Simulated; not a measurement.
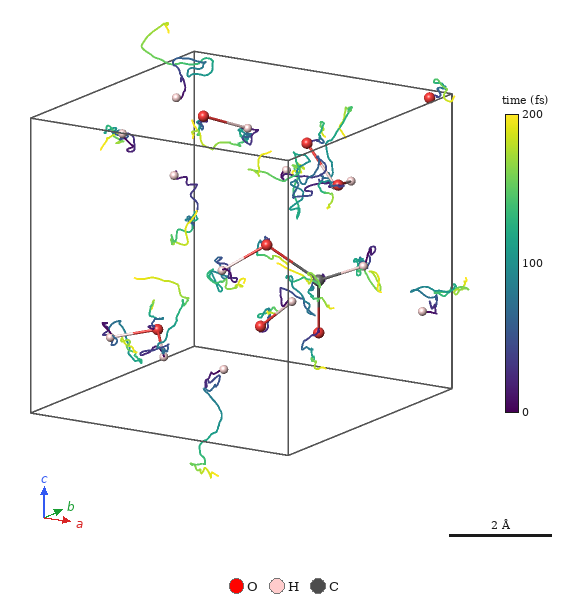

Molecular dynamics of a periodic cell with 6 H2O + 1 HCOOH at 1.17 g/cm³, 200 fs long. It starts from the last geometry of an earlier run, with fresh velocities. Lines trace each atom's path, coloured by time; spheres stand at the starting positions. Seen from a free direction in the simulation cell.

Computed with DFT PBE, scalar-relativistic, plane waves, PAW. Settings: plane-wave cutoff 420 eV; k-point mesh 1 × 1 × 1; Fermi-Dirac smearing 0.02 eV; low-accuracy preset; Langevin thermostat (NVT); set temperature 1000 K; time step 0.5 fs; H given the mass 2.014 u; friction 0.05 per fs.

Q: Describe the motion.

A: Root-mean-square distances from the starting positions over the second half, with the common drift of all atoms taken out: H 1.04 Å, O 0.58 Å, C 0.48 Å. The heavy atoms stay within a fraction of a molecule's size of their starting places, while the hydrogen atoms travel further, as molecules turn; so short a run doesn't tell a liquid from a solid. The mean temperature in the second half is 981 K (standard deviation 153 K). The potential energy still changes at the end, so equilibrium isn't shown. The potential energy in the second half lies on average 8.4 meV per atom above the first frame.

Limits of the set-up: the program's low-accuracy preset was used; masses were changed (H 2.014 u), which shifts the vibrations; the periodic images lie only 6.0 Å apart, so the values are limited by the cell's size.

Cost: 9.1 min on 1 thread of Arm Neoverse V1, with other jobs on the host, peak memory 0.33 GiB.
